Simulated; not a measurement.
# Ga₂Se₂ monolayer: electron bands in an electric field

Ga₂Se₂ monolayer, with a = 3.770 Å in the plane. Calculated with the PBE functional (a plane-wave cutoff of 420 eV and 12 × 12 × 1 k-points). The field stands at right angles to the layer. Each panel has its zero at its own valence-band top.

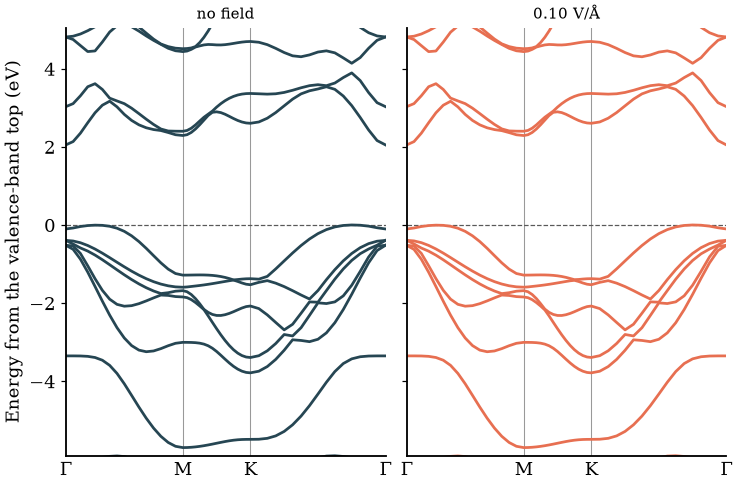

| field | gap on the path (eV) | smallest vertical gap (eV) | valence top | conduction bottom |
| --- | --- | --- | --- | --- |
| no field | 2.05 | 2.15 | between Γ and K (about 25 % of the way from Γ) | Γ |
| 0.10 V/Å | 2.05 | 2.15 | between Γ and K (about 25 % of the way from Γ) | Γ |

The gap on this path changes by less than 0.01 eV. PBE as a rule gives too small a gap, so the measured one is probably larger. The run leaves out spin–orbit coupling, which splits some of these bands by up to a few tenths of an eV.

Run times and hardware (PBE-D3(BJ), GaSe, 4 atoms, k-mesh 12×12×1, cutoff 420 eV), all on 4 threads of Arm Neoverse V2, shared host:

| run | wall time |
| --- | --- |
| SCF, bands and DOS | 18 s |
| SCF and bands | 13 s |
